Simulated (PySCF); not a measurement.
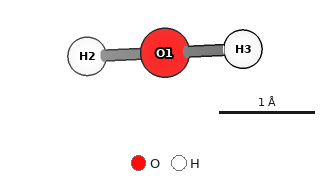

Fig. 1: The structure (ball-and-stick view, seen at a tilt; atoms are numbered from 1 in the order of the input). Bond lengths as drawn: H–O 0.95 Å.

**OH2: single-point calculation**

- system: OH2
- method: RKS-based PBE0, O def2-TZVP, H def2-TZVP; non-relativistic Hamiltonian; density fitting (PySCF 2.14.0)

Input file
```python
from pyscf import gto, scf, dft
mol = gto.M(atom='''
O      0.000000     0.000000     0.000000
H      0.000000     0.000000     0.950000
H      0.000000     0.000000    -0.950000''',
    basis={'O': 'def2-TZVP', 'H': 'def2-TZVP'},
    charge=0, spin=0)
mf = dft.RKS(mol, xc='PBE0')
mf.grids.atom_grid = (50, 194)
aux = {'O': 'def2-universal-JKFIT', 'H': 'def2-universal-JKFIT'}
mf = mf.density_fit(auxbasis=aux)
mf.conv_tol = 1e-08
mf.diis_space = 10
mf.max_cycle = 60
mf.init_guess = 'minao'
mf.verbose = 4
mf.kernel()
```

The script is an equivalent of the set-up of the self-consistent field. The run itself was carried out by a driver, which started from the orbitals of the step before it where there was one and computed the further properties.

Launch command:
```bash
OMP_NUM_THREADS=2 python axn.py task.json out
```

Output
```
init E= -76.2974981451185
  HOMO = -0.434439067140429  LUMO = -0.0232586664985277  gap/eV = 11.18879
cycle= 1 E= -76.2435138975017  delta_E= 0.054  |g|= 0.712  |ddm|= 0.925
  HOMO = -0.147199975640911  LUMO = 0.0553395800859207  gap/eV = 5.51138
cycle= 2 E= -76.1544113174468  delta_E= 0.0891  |g|= 1.01  |ddm|= 0.775
  HOMO = -0.316949218907013  LUMO = 0.0212112447289385  gap/eV = 9.20181
cycle= 3 E= -76.3292297890473  delta_E= -0.175  |g|= 0.0173  |ddm|= 0.463
  HOMO = -0.312174551380451  LUMO = 0.0246513542004152  gap/eV = 9.16550
cycle= 4 E= -76.329287572609  delta_E= -5.78e-05  |g|= 0.00104  |ddm|= 0.0102
  HOMO = -0.312457505584879  LUMO = 0.0245510688818271  gap/eV = 9.17047
cycle= 5 E= -76.3292877503877  delta_E= -1.78e-07  |g|= 9.22e-05  |ddm|= 0.000501
  HOMO = -0.312489034248076  LUMO = 0.0245476322040474  gap/eV = 9.17123
cycle= 6 E= -76.329287752322  delta_E= -1.93e-09  |g|= 1.24e-05  |ddm|= 7.07e-05
  HOMO = -0.312482754971311  LUMO = 0.0245487509100428  gap/eV = 9.17109
```

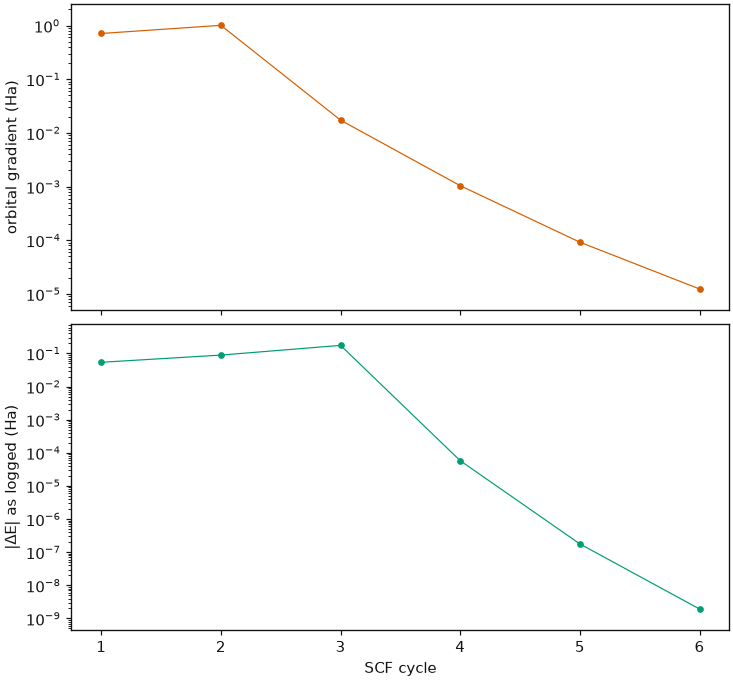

Fig. 2: Convergence of the self-consistent field: orbital gradient and size of the energy change against the SCF cycle. The residual falls almost steadily, with no more than small rises.

```
Extra cycle  E= -76.329287752304  delta_E= 1.81e-11  |g|= 1.68e-05  |ddm|= 1.16e-05
converged SCF energy = -76.329287752304
```

Results in brief

| quantity | value |
| --- | --- |
| outcome | converged |
| SCF energy | −76.329288 hartree |
| hardware | 2 threads of Arm Neoverse V2, 24 GiB of memory available, shared host |
| wall time | 1 s (CPU time 1.5 s) |
| peak memory | 0.27 GiB |
